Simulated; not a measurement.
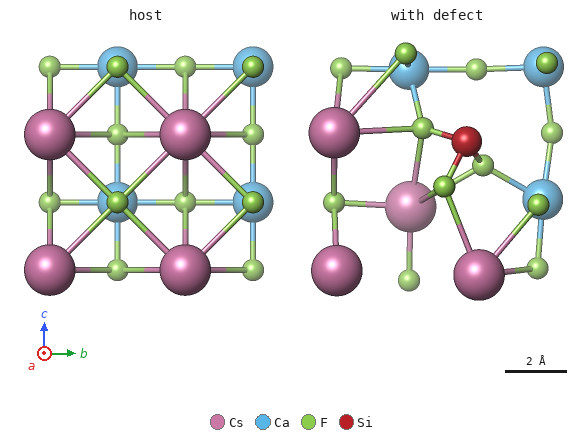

Left: perfect CsCaF3. Right: the same region with a pair of point defects, after relaxing the atoms in a supercell of 40 sites. A ball-and-stick model of the atoms within 5.4 Å of one point, in a slice 5.0 Å thick across the line of sight, seen along the a axis.

All numbers below come from an electronic-structure code, DFT, PBEsol, PAW, plane waves. Settings: plane-wave cutoff 420 eV; k-point mesh 1 × 1 × 1; mesh shifted by (0.25, 0.25, 0.25); no spin polarisation. Fermi-Dirac smearing of 0.01 eV. The axes drawn are those of the host's conventional cell.

**Which defect is it?**

A caesium atom is replaced by silicon and a calcium atom is replaced by caesium, the two sites 3.9 Å apart.

The charge state of the cell is 0.

**How does the lattice respond?**

In the host the Cs atom has 12 F at 3.18 Å; the Si atom ends with 3 F at 1.74 Å. In the host the Ca atom has 6 F at 2.25 Å; the Cs atom ends with 6 F at 2.53 to 2.88 Å. Of the host's atoms, a fluorine atom moves furthest from its site, by 1.38 Å. The Si atom itself moves 0.44 Å from where it was put. The Cs atom itself moves 0.17 Å from where it was put.

Time and hardware: the PBEsol relaxation behind this (40 atoms in its input) took 14 s of wall time on one NVIDIA GB300 GPU, with 8 threads of Arm Neoverse V2. The command was `dft run in.yaml --threads 8 --pin off --max-ram 118750MiB --runs-dir r --events-out ev --progress --plain --backend cuda --devices 0,`. The machine was shared, and the program was a development build.
